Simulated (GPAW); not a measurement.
## STM contrast on In2S2 monolayer

What would a tunnelling microscope show on In2S2 monolayer?

Program: GPAW 26.7.0. Level of theory: GPAW, PAW setups; layer in a repeated cell with vacuum, relaxation of atoms and in-plane cell, in the first sound run; inputs show where later runs differ. Results are calculated unless marked as measured.

### Step 1. The structure

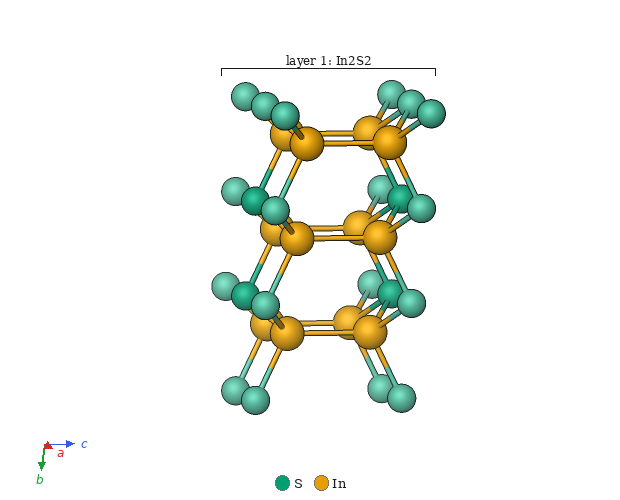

Start, viewed from the side, with the c axis across the page; sulfur teal, indium orange. 1×2×1 cells are drawn. Some periodic images of atoms are drawn too.

The cell holds 4 atoms: 2 S and 2 In. Cell: a = 3.900 Å, b = 3.900 Å, c = 19.013 Å, α = 90.0°, β = 90.0°, γ = 120.0°. Vacuum lies along c.

### Step 2. Relaxing the atoms

Forces are removed first; all later runs use this geometry.

Contents of run.py:

```python
import json
import numpy as np
from ase import Atoms
from ase.filters import FrechetCellFilter
from ase.optimize import BFGS
from gpaw import GPAW, PW

slab = Atoms(
    ['S', 'In', 'In', 'S'],
    positions=[
        [-0.00000, 2.25167, 7.00000],
        [0.00000, 0.00000, 8.08628],
        [0.00000, 0.00000, 10.92628],
        [-0.00000, 2.25167, 12.01256]],
    cell=[[3.9, 0.0, 0.0], [-1.95, 3.3775, 0.0], [0.0, 0.0, 19.0126]],
    pbc=[True, True, True])

slab.calc = GPAW(mode=PW(600), xc='PBE', kpts={'size': (9, 9, 1), 'gamma': True},
                 occupations={'name': 'fermi-dirac', 'width': 0.05}, nbands='160%',
                 convergence={'density': 1e-05}, maxiter=200,
                 symmetry={'tolerance': 1e-3}, txt='slab.txt')
result = {}
# The in-plane cell is free; stress needs a cell that repeats along all three vectors
path = []
opt = BFGS(FrechetCellFilter(slab, mask=[1, 1, 0, 0, 0, 1]), maxstep=0.2)
opt.attach(lambda: path.append((slab.get_potential_energy(), slab.positions.tolist(), slab.get_forces().tolist())))
result['relaxed'] = bool(opt.run(fmax=0.02, steps=45))
result['path'] = path
result['cell'] = slab.cell.tolist()
print('in-plane lattice', slab.cell.cellpar().round(4)[[0, 1, 5]])
energy = slab.get_potential_energy()
fermi = slab.calc.get_fermi_level()
v = slab.calc.get_electrostatic_potential().mean((0, 1)) - fermi
n = slab.calc.get_pseudo_density().mean((0, 1))
L = slab.cell[2, 2]
z = np.arange(len(v)) * L / len(v)
low, high = slab.positions[:, 2].min(), slab.positions[:, 2].max()
below, above = np.interp([low - 4.8, high + 4.8], z, v)
slopes = [np.interp(x, z, np.gradient(v, z)) for x in (low - 4.8, high + 4.8)]
eps = np.array([[slab.calc.get_eigenvalues(k, s) for k in range(len(slab.calc.get_ibz_k_points()))]
                for s in range(slab.calc.get_number_of_spins())]) - fermi
top, bottom = eps[eps < 0].max(), eps[eps > 0].min()
dipole = slab.get_dipole_moment()[2]
print(f'energy {energy:.4f} eV, Fermi level {fermi:.4f} eV, dipole {dipole:.5f} e A')
print(f'potential 4.8 A off the faces, from the Fermi level: lower {below:.4f} eV, upper {above:.4f} eV')
print(f'slope of the potential there: lower {slopes[0]:.5f}, upper {slopes[1]:.5f} eV/A')
print(f'nearest levels on the mesh: {top:.4f} and {bottom:.4f} eV')
print('magnetic moment', round(slab.get_magnetic_moment(), 3))
result.update(energy=energy, fermi=fermi, dipole=dipole, below=below, above=above, slopes=slopes, edges=[top, bottom],
              z=z.tolist(), v=v.tolist(), n=n.tolist(), positions=slab.positions.tolist(),
              forces=slab.get_forces(apply_constraint=False).tolist(), moments=slab.get_magnetic_moments().tolist())
json.dump(result, open('result.json', 'w'))
```

Run with:

```bash
$ OMP_NUM_THREADS=1 OPENBLAS_NUM_THREADS=1 python run.py
```

Log:

```text
Step          Energy          fmax
BFGS:    0      -15.850718        0.737527
BFGS:    1      -15.880320        0.509884
BFGS:    2      -15.910669        0.127226
BFGS:    3      -15.911604        0.125870
BFGS:    4      -15.917788        0.060752
BFGS:    5      -15.917999        0.056719
BFGS:    6      -15.918159        0.049137
BFGS:    7      -15.918406        0.049752
BFGS:    8      -15.918676        0.052083
BFGS:    9      -15.918819        0.026963
BFGS:   10      -15.918862        0.005900
in-plane lattice [  3.9117   3.9117 120.    ]
energy -15.9189 eV, Fermi level -1.1521 eV, dipole -0.00054 e A
potential 4.8 A off the faces, from the Fermi level: lower 5.4390 eV, upper 5.4406 eV
slope of the potential there: lower -0.00043, upper -0.00032 eV/A
nearest levels on the mesh: -0.9132 and 0.7759 eV
magnetic moment 0.0
```

Wall time 17 min (1 thread of Arm Neoverse N1, shared host); peak memory 0.48 GiB.

Numbers from this step:

```yaml
dipole_along_the_normal: -5.39e-4 e·Å
levels_nearest_the_fermi_level_on_the_mesh: -0.9132, 0.7759 eV from the Fermi level
```

The electrostatic potential energy of an electron (without an applied field's), less the Fermi level, planar mean oscillates, so the rows of the table below give means over windows of 1 Å about each position, cut where the curve ends. Its maxima inside the range that stand out by 2 % of the span (Å: eV): 7.5: -7.81, 9.5: 2.22, 11.5: -7.81. Its minima: 7.0: -12.6, 8.1: -13.7, 10.9: -13.7, 12.1: -12.6.

Electrostatic potential energy of an electron (without an applied field's), less the Fermi level, planar mean against z; means over each step:

| z (Å) | electrostatic potential energy of an electron (without an applied field's), less the Fermi level, planar mean (eV) |
| --- | --- |
| 0 | 5.44 |
| 1 | 5.44 |
| 2 | 5.44 |
| 3 | 5.44 |
| 4 | 5.43 |
| 5 | 5.30 |
| 6 | 2.48 |
| 7 | -9.37 |
| 8 | -11.1 |
| 9 | -0.837 |
| 10 | -0.712 |
| 11 | -11.1 |
| 12 | -9.43 |
| 13 | 2.39 |
| 14 | 5.29 |
| 15 | 5.43 |
| 16 | 5.44 |
| 17 | 5.44 |
| 18 | 5.44 |

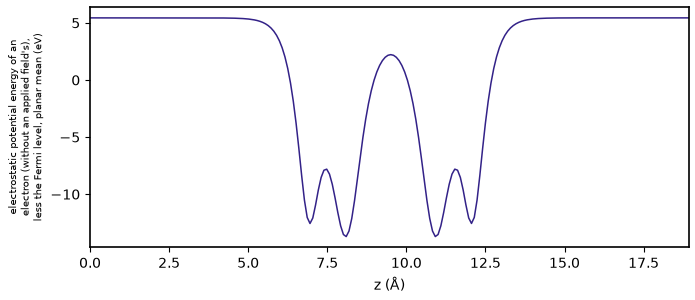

Electrostatic potential energy of an electron (without an applied field's), less the Fermi level, planar mean against z.

The pseudo valence density, planar mean by z:

| z (Å) | pseudo valence density, planar mean (e/Å³) |
| --- | --- |
| 3 | 1.2e-5 |
| 4 | 2.4e-4 |
| 5 | 0.00518 |
| 6 | 0.105 |
| 7 | 0.324 |
| 8 | 0.988 |
| 9 | 0.133 |
| 10 | 0.130 |
| 11 | 0.997 |
| 12 | 0.327 |
| 13 | 0.109 |
| 14 | 0.00539 |
| 15 | 2.5e-4 |
| 16 | 1.2e-5 |

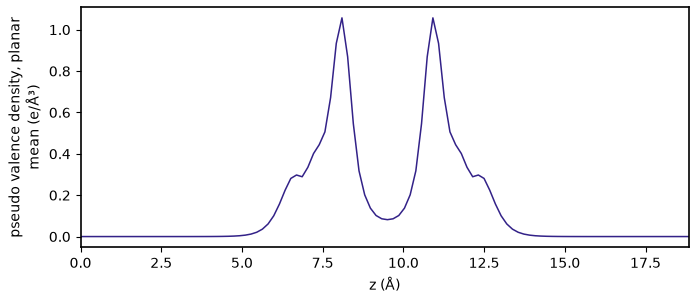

Pseudo valence density, planar mean against z.

The relaxation lowered the energy of the cell by 0.0681 eV (energies extrapolated to zero smearing; the optimiser's log prints free energies). The largest force left on a free atom is 0.0059 eV/Å.

### Step 3. Plane waves, PBE

With the geometry fixed, the planar mean of the potential gives the vacuum level on each side.

This step: GPAW, PAW setups; slab in vacuum (GPAW 26.7.0).

The cell differs from the one that the last finished run ended in (c 19.013 → 19.177 Å).

Contents of run.py:

```python
import json
import numpy as np
from ase import Atoms
from ase.dft.stm import STM
from gpaw import GPAW, PW

slab = Atoms(
    ['S', 'In', 'In', 'S'],
    positions=[
        [-0.00000, 2.25842, 7.00000],
        [0.00000, -0.00000, 8.17841],
        [-0.00000, 0.00000, 10.99807],
        [-0.00000, 2.25842, 12.17648]],
    cell=[[3.91168, -0.0, 0.0], [-1.95584, 3.38762, 0.0], [0.0, 0.0, 19.1765]],
    pbc=[True, True, False])

slab.calc = GPAW(mode=PW(400), xc='PBE', kpts={'size': (9, 9, 1), 'gamma': True},
                 occupations={'name': 'fermi-dirac', 'width': 0.05}, nbands='160%',
                 convergence={'density': 1e-05}, maxiter=200,
                 poissonsolver={'dipolelayer': 'xy'},
                 symmetry={'tolerance': 1e-3}, txt='slab.txt')
result = {}
energy = slab.get_potential_energy()
fermi = slab.calc.get_fermi_level()
v = slab.calc.get_electrostatic_potential().mean((0, 1)) - fermi
n = slab.calc.get_pseudo_density().mean((0, 1))
L = slab.cell[2, 2]
z = np.arange(len(v)) * L / len(v)
low, high = slab.positions[:, 2].min(), slab.positions[:, 2].max()
below, above = np.interp([low - 4.8, high + 4.8], z, v)
slopes = [np.interp(x, z, np.gradient(v, z)) for x in (low - 4.8, high + 4.8)]
eps = np.array([[slab.calc.get_eigenvalues(k, s) for k in range(len(slab.calc.get_ibz_k_points()))]
                for s in range(slab.calc.get_number_of_spins())]) - fermi
top, bottom = eps[eps < 0].max(), eps[eps > 0].min()
dipole = slab.get_dipole_moment()[2]
print(f'energy {energy:.4f} eV, Fermi level {fermi:.4f} eV, dipole {dipole:.5f} e A')
print(f'potential 4.8 A off the faces, from the Fermi level: lower {below:.4f} eV, upper {above:.4f} eV')
print(f'slope of the potential there: lower {slopes[0]:.5f}, upper {slopes[1]:.5f} eV/A')
print(f'nearest levels on the mesh: {top:.4f} and {bottom:.4f} eV')
print('magnetic moment', round(slab.get_magnetic_moment(), 3))
result.update(energy=energy, fermi=fermi, dipole=dipole, below=below, above=above, slopes=slopes, edges=[top, bottom],
              z=z.tolist(), v=v.tolist(), n=n.tolist(), positions=slab.positions.tolist(),
              forces=slab.get_forces(apply_constraint=False).tolist(), moments=slab.get_magnetic_moments().tolist())

# Images need the states of the whole zone, up to time reversal
slab.calc = slab.calc.fixed_density(symmetry={'point_group': False}, txt='states.txt', nbands='220%',
                                    convergence={'bands': 'CBM+0.8'})
stm = STM(slab)
result['stm'] = []
for bias in [-0.5, 0.5]:
    height = high + 3.5
    current = stm.get_averaged_current(bias, height)
    x, y, h = stm.scan(bias, current)
    i, f = divmod(height / L * stm.ldos.shape[2], 1)
    I = abs((1 - f) * stm.ldos[:, :, int(i)] + f * stm.ldos[:, :, int(i) + 1])
    print(f'bias {bias} V: mean current at 3.5 A {current:.4e}, corrugation {np.ptp(h):.4f} A')
    result['stm'].append(dict(bias=bias, current=current, h=(h - high).tolist(), I=I.tolist()))
json.dump(result, open('result.json', 'w'))
```

Log:

```text
energy -15.6065 eV, Fermi level -1.1910 eV, dipole -0.00035 e A
potential 4.8 A off the faces, from the Fermi level: lower 5.4416 eV, upper 5.4452 eV
slope of the potential there: lower -0.00015, upper 0.00015 eV/A
nearest levels on the mesh: -0.9111 and 0.7749 eV
magnetic moment 0.0
bias -0.5 V: mean current at 3.5 A 0.0000e+00, corrugation 0.0000 A
bias 0.5 V: mean current at 3.5 A 0.0000e+00, corrugation 0.0000 A
```

The job ended after 3.5 min (1 thread; peak memory 0.42 GiB).

This step gave:

```yaml
dipole_along_the_normal: -3.53e-4 e·Å
levels_nearest_the_fermi_level_on_the_mesh: -0.9111, 0.7749 eV from the Fermi level
upper_work_function: 5.445 eV
lower_work_function: 5.442 eV
upper_ionisation_energy: 6.356 eV
```

The electrostatic potential energy of an electron (without an applied field's), less the Fermi level, planar mean oscillates, so the rows of the table below give means over windows of 2 Å about each position, cut where the curve ends. Its maxima inside the range that stand out by 2 % of the span (Å: eV): 7.6: -7.81, 9.6: 2.22, 11.6: -7.81. Its minima: 7.0: -12.6, 8.2: -13.6, 11.0: -13.6, 12.1: -12.6.

Electrostatic potential energy of an electron (without an applied field's), less the Fermi level, planar mean against z; means over each step:

| z (Å) | electrostatic potential energy of an electron (without an applied field's), less the Fermi level, planar mean (eV) |
| --- | --- |
| 0 | 5.44 |
| 2 | 5.44 |
| 4 | 5.43 |
| 6 | 0.980 |
| 8 | -9.24 |
| 10 | -2.33 |
| 12 | -7.94 |
| 14 | 4.99 |
| 16 | 5.44 |
| 18 | 5.45 |

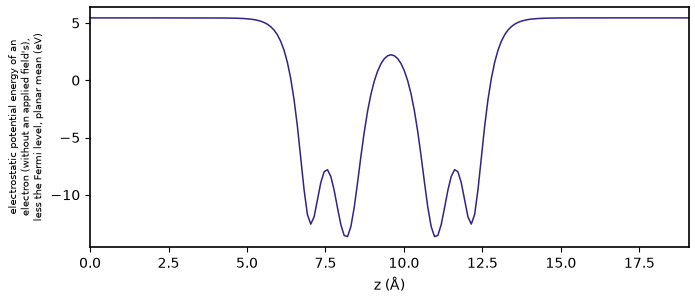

Electrostatic potential energy of an electron (without an applied field's), less the Fermi level, planar mean against z.

The pseudo valence density, planar mean by z:

| z (Å) | pseudo valence density, planar mean (e/Å³) |
| --- | --- |
| 3 | 9.6e-6 |
| 4 | 1.9e-4 |
| 5 | 0.00409 |
| 6 | 0.0851 |
| 7 | 0.301 |
| 8 | 0.906 |
| 9 | 0.160 |
| 10 | 0.112 |
| 11 | 1.00 |
| 12 | 0.358 |
| 13 | 0.134 |
| 14 | 0.00704 |
| 15 | 3.3e-4 |
| 16 | 1.6e-5 |

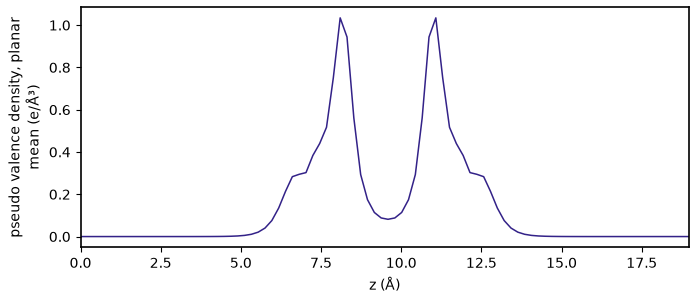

Pseudo valence density, planar mean, plotted against z.

The layer is gapped, so the Fermi level lies somewhere inside the gap, set by smearing and numerics, and these work functions are no property of the material; the band edges below the vacuum level are. The potential is flat to 1.5e-4 eV/Å where it is read, so the vacuum is wide enough. At -0.5 and 0.5 V the search found no usable constant-current contour near the set height, since the window lies inside the gap and carries no current, so the printed corrugation is no image; it is left out.

### Step 4. A changed run

One more run, with changed settings.

run.py, as its differences from that of step 3:

```diff
@@ -3,3 +3,2 @@
 from ase import Atoms
-from ase.dft.stm import STM
 from gpaw import GPAW, PW
@@ -16,5 +15,5 @@
 
-slab.calc = GPAW(mode=PW(400), xc='PBE', kpts={'size': (9, 9, 1), 'gamma': True},
+slab.calc = GPAW(mode=PW(400), xc='pbe96', kpts={'size': (9, 9, 1), 'gamma': True},
                  occupations={'name': 'fermi-dirac', 'width': 0.05}, nbands='160%',
-                 convergence={'density': 1e-05}, maxiter=200,
+                 convergence={'density': 1e-05}, maxiter=50,
                  poissonsolver={'dipolelayer': 'xy'},
@@ -43,16 +42,2 @@
               forces=slab.get_forces(apply_constraint=False).tolist(), moments=slab.get_magnetic_moments().tolist())
-
-# Images need the states of the whole zone, up to time reversal
-slab.calc = slab.calc.fixed_density(symmetry={'point_group': False}, txt='states.txt', nbands='220%',
-                                    convergence={'bands': 'CBM+0.8'})
-stm = STM(slab)
-result['stm'] = []
-for bias in [-0.5, 0.5]:
-    height = high + 3.5
-    current = stm.get_averaged_current(bias, height)
-    x, y, h = stm.scan(bias, current)
-    i, f = divmod(height / L * stm.ldos.shape[2], 1)
-    I = abs((1 - f) * stm.ldos[:, :, int(i)] + f * stm.ldos[:, :, int(i) + 1])
-    print(f'bias {bias} V: mean current at 3.5 A {current:.4e}, corrugation {np.ptp(h):.4f} A')
-    result['stm'].append(dict(bias=bias, current=current, h=(h - high).tolist(), I=I.tolist()))
 json.dump(result, open('result.json', 'w'))
```

Log:

```text
NameError: Unknown functional: pbe96.
```

Wall time 1.1 s (1 thread); peak memory 0.1 GiB.

The program refused the input before any cycle.

The program's message: “NameError: Unknown functional: pbe96.”

The change that led to it: xc = "pbe96".

### Step 5. Summary of results

```json
{"work function, both faces (Fermi level placed in the gap by the smearing)": "5.45 eV", "ionisation energy from the upper face (highest filled level on the mesh)": "6.36 eV", "electron affinity from the upper face (lowest empty Kohn-Sham level on the mesh)": "4.67 eV", "dipole along the normal": "-3.5e-4 e Å"}
```

**Reading.** With plane waves and PBE the ionisation energy from the upper face is 6.36 eV and the Kohn-Sham electron affinity 4.67 eV. The levels nearest the Fermi level on the mesh lie 1.69 eV apart, so the slab is gapped there: the smearing puts the Fermi level inside the gap, and from either face the ionisation energy is the work function plus 0.91 eV. Both are Kohn-Sham levels on the mesh, and semilocal gaps are too small, so the affinity tends to come out too large and the ionisation energy too small. The small printed dipole stands for a step of 4.8 meV from the lower to the upper face, and the probes find 3.6 meV; values this small are near the numerical noise of both. The layer's cell and atoms come from the relaxation; spin-orbit coupling and temperature are left out.

[Logs are printed without paths, hosts, clocks, repeated set-up lines and the standing remarks that a program may print on its own settings, such as how far it seeks lower states.]

[Hosts, paths, dates, database ids (printed as entryN), source tags and the programs' standing remarks are cut or masked in the printed files.]
